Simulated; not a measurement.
# AlBrFH3OSi: what the fields show

```yaml
atoms:
  - { symbol: Al, position_ang: [0.7824, -0.7054, 2.4228] }
  - { symbol: Br, position_ang: [1.7005, -2.7408, 2.5007] }
  - { symbol: F, position_ang: [0.6036, 0.1337, 3.8386] }
  - { symbol: O, position_ang: [0.2778, -0.0178, 0.9819] }
  - { symbol: Si, position_ang: [-0.2261, 0.6468, -0.4490] }
  - { symbol: H, position_ang: [-0.4299, -0.4278, -1.4616] }
  - { symbol: H, position_ang: [-1.5111, 1.3731, -0.2436] }
  - { symbol: H, position_ang: [0.8046, 1.6012, -0.9470] }
```

Geometry: B3LYP-D3(BJ)/def2-SVP.

Level of theory: isolated molecule in a Gaussian basis; Kohn-Sham density functional theory, functional PBE0.

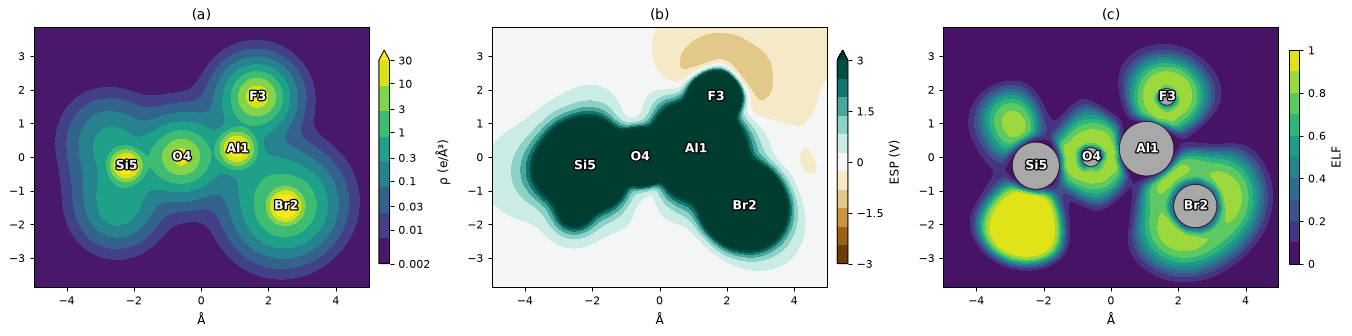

Figure 1. (a) electron density; (b) molecular electrostatic potential; (c) ELF on the plane of atoms Br2, Al1 and F3. Grey discs cover the atomic cores in the ELF map.

Q: Describe what can be read from this map.

A: The section cuts through Al, Br, F, O and Si sites. Al–F (1.66 Å): ρ at the midpoint is about 0.9 e/Å³; the ELF peaks at about 0.85 in the valence shell of F, 0.6 Å from its nucleus, and is about 0.40 at the midpoint. Si–O (1.66 Å): ρ at the midpoint is about 1.1 e/Å³; the ELF peaks at about 0.85 between the atoms, as expected for a polar covalent bond. Al–O (1.67 Å): the density is about 0.92 e/Å³ at the midpoint; the ELF peaks at about 0.85 in the valence shell of O, 0.6 Å from its nucleus, and is about 0.45 at the midpoint. Al–Br (2.23 Å): ρ at the midpoint is about 0.69 e/Å³; the ELF peaks at about 0.85 in the valence shell of Br, 1.1 Å from its nucleus, and is about 0.85 at the midpoint. The ELF also peaks beside Br2, O4 and F3, away from the bonds: lone-pair regions. In this plane, outside the dense part of the molecule, the potential is most negative (−1.2 V) near F3.

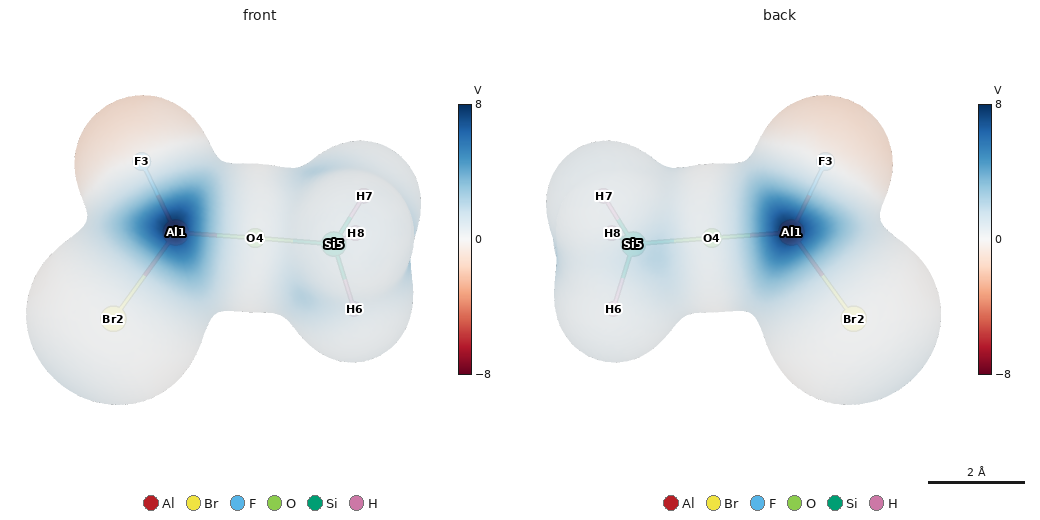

Figure 2. The electrostatic potential painted on the density surface at 0.004 e/bohr³, seen from the front and from behind; the colour scale runs from red (negative) to blue (positive).

Q: Describe the electrostatic potential map.

A: The most negative region (about −1.2 V) lies over F3, the most positive (about +7.3 V) over Al1. Br2 shows a σ-hole: about +0.7 V at the tip opposite its bond, against about 0.0 V on its flanks.

Q: How polar is the molecule by this calculation?

A: Its dipole moment is 1.26 D.

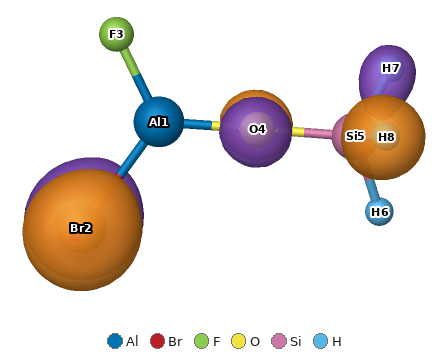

Figure 3. The HOMO−1 at ±0.15 Å⁻³ᐟ² (orange and purple are the two phases), seen across its widest extent.

Q: What is the character of this orbital?

A: By Hirshfeld shares it lies mainly on Br2 (about 55 %), O4 (about 15 %), Si5 (about 10 %) and H8 (about 10 %). Its energy is −9.08 eV.

Timing: the run behind this (8 atoms in its input) needed 7.2 s of wall time on 2 threads of Intel Xeon 6975P-C (Granite Rapids). Command: `dft run input.yaml --threads 2 --pin off --max-ram 4350MiB --events-out events.jsonl --progress --plain --runs-dir runs`. The host was shared with other jobs. The program was a development build.
